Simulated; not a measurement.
# Relaxation around an H interstitial in CdTe

An H interstitial in CdTe, a crystal with space group F4̄3m: charge state +1, in a supercell of 55 atoms. The atoms were relaxed with r²SCAN.

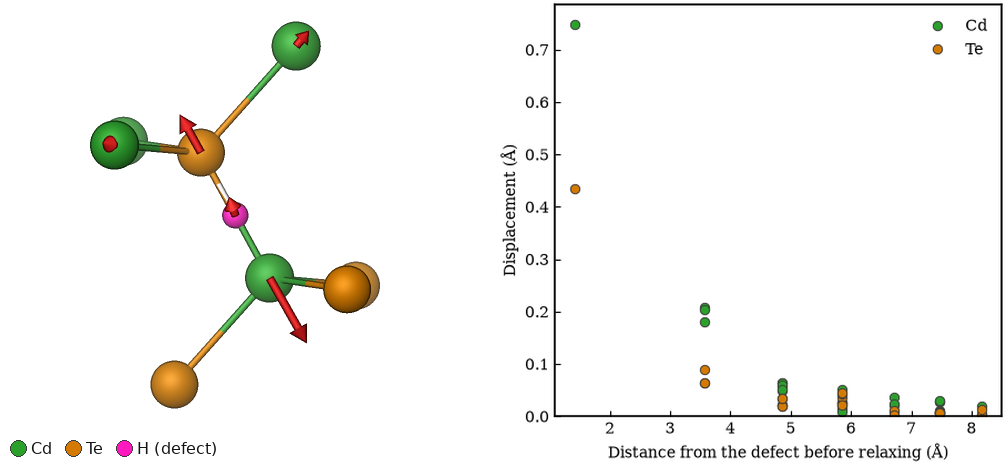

Left: the surroundings of the defect before relaxing, with arrows 2 times as long as the displacements. Right: how far each other atom moves.

The nearest neighbours of the H atom are one Cd and one Te. Their distance from it grows from 1.42 to 2.01 Å on average. They don't all do so alike: afterwards they lie between 1.66 and 2.36 Å away. H itself leaves the site's centre by 0.21 Å. The largest displacement of another atom is 0.75 Å; beyond 7.0 Å, half the shortest distance between a defect and its periodic image, no atom moves by more than 0.04 Å.

Run time: 11 s on 1 × NVIDIA GB200 (shared by up to 2 runs) with 32 threads of Arm Neoverse V2, shared host (relaxation of atoms, r2SCAN, Cd27Te27H, 55 atoms, charge +1, k-mesh 1×1×1, cutoff 500 eV).
